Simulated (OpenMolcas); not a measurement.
# How basis sets differ on RbI (SMILES [Rb][I])

RbI: 2 atoms, total charge 0, spin state singlet. SMILES: `[Rb][I]`. The bond length is the measured one.

```
atom   x (Å)   y (Å)   z (Å)
  Rb  0.0000  0.0000  0.0000
   I  0.0000  0.0000  3.1769
```

Quantity: the dipole moment, in D. The values are calculated.

```json
{"level": "HCTH407/def2-SVP (core potential)", "kind": "GGA", "program": "OpenMolcas", "value (D)": "10.84", "CPU time": "2.6 s"}
{"level": "HCTH407/def2-SVPD (core potential)", "kind": "GGA", "program": "OpenMolcas", "value (D)": "11.12", "CPU time": "3.2 s"}
{"level": "HCTH407/def2-TZVP (core potential)", "kind": "GGA", "program": "OpenMolcas", "value (D)": "10.93", "CPU time": "4 s"}
{"level": "HCTH407/def2-TZVPD (core potential)", "kind": "GGA", "program": "OpenMolcas", "value (D)": "11.02", "CPU time": "4.8 s"}
{"level": "HCTH407/def2-TZVPPD (core potential)", "kind": "GGA", "program": "OpenMolcas", "value (D)": "11.02", "CPU time": "5.2 s"}
{"level": "HCTH407/def2-QZVPPD (RICD fitting, core potential)", "kind": "GGA", "program": "OpenMolcas", "value (D)": "10.98", "CPU time": "14 s"}
```

The values span 10.84 to 11.12 D. CPU times are rough (shared hosts): they show what a rung costs within a factor of a few.

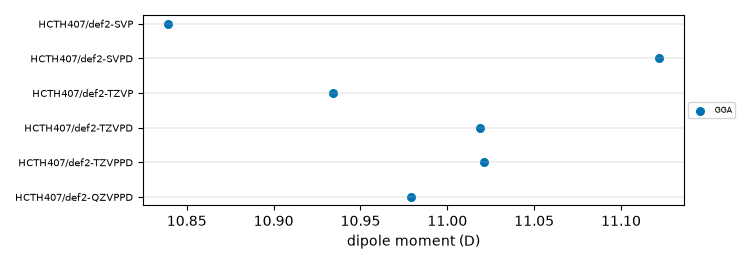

The values of the table, level by level.

Hardware for the timed runs behind this: one thread of Arm Neoverse V1. The machines were shared with other jobs.
